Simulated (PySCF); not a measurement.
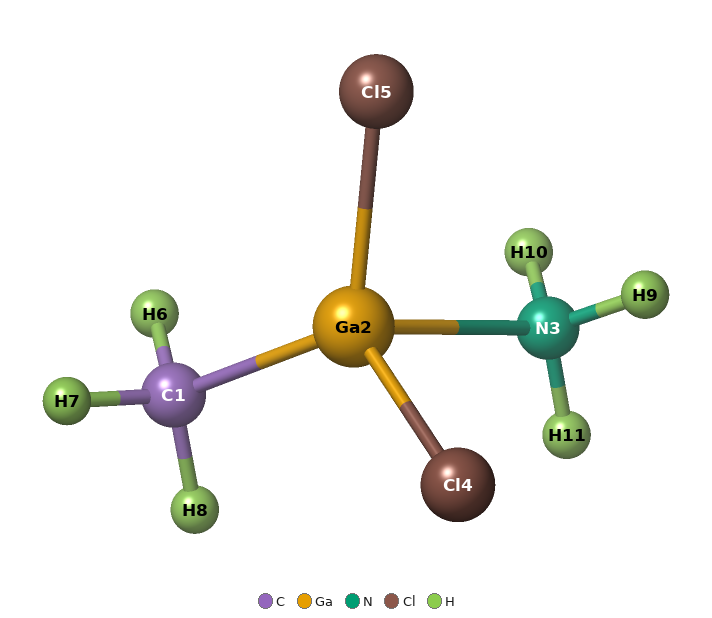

The computed structure is the end point of a GFN2-xTB optimisation. No frequency run is at hand to confirm it as a minimum. Method: B3LYP/pcJ-1 (pcSseg-1 on Ga) indirect spin-spin coupling, non-relativistic, gas phase (PySCF 2.14.0). Isotopes: 13C, 1H, 15N.

Give the spin–spin coupling constants of these pairs, with the number of bonds between them: N3/H11, N3/H9, N3/H10, C1/N3, N3/H7.

```
   pair  bonds apart  J (Hz)
N3, H11            1   −71.9
 N3, H9            1   −71.6
N3, H10            1   −71.9
 C1, N3            2    −4.6
 N3, H7            3    −3.1
```

The geometry is semi-empirical. Around Ga such bond lengths and angles can be off by a tenth of an ångström or more and by several degrees, and values that hang on the shape move with them.

Cost: the PySCF run behind this (11 atoms in its input) needed 66 s on one thread of Arm Neoverse N1, with a peak memory of 0.9 GiB. The host was shared with other jobs.
